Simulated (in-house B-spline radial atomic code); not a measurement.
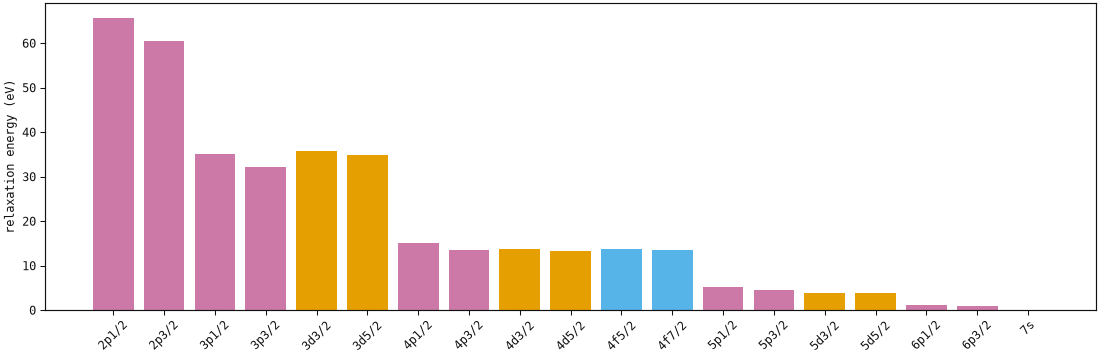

The radium ion Ra⁺ in the configuration [Rn] 7s1. Method: Dirac-Hartree-Fock, average of configuration, Fermi nucleus, basis-set limit; computed with an in-house B-spline radial code. One electron is taken from each of the shells shown in turn, and the ion is relaxed; bars are coloured by l. The plot shows the relaxation energy, Koopmans' value −ε less the difference of self-consistent energies.

### Read the relaxation energies.

Among the shells shown the largest bar is that of 2p1/2. 2p1/2: −ε = 18.65 keV, relaxed 18.58 keV, relaxation 65.7 eV; 2p3/2: −ε = 15.57 keV, relaxed 15.51 keV, relaxation 60.4 eV; 3p1/2: −ε = 4556 eV, relaxed 4521 eV, relaxation 35.2 eV; 3p3/2: −ε = 3847 eV, relaxed 3815 eV, relaxation 32.3 eV; 3d3/2: −ε = 3307 eV, relaxed 3271 eV, relaxation 35.8 eV; 3d5/2: −ε = 3161 eV, relaxed 3126 eV, relaxation 34.8 eV; 4p1/2: −ε = 1097 eV, relaxed 1082 eV, relaxation 15.1 eV; 4p3/2: −ε = 914.2 eV, relaxed 900.7 eV, relaxation 13.6 eV.

Cost: 20 timed runs behind this took 1.3 to 1.7 s of wall time each (median 1.5 s), on one thread (processor not recorded).
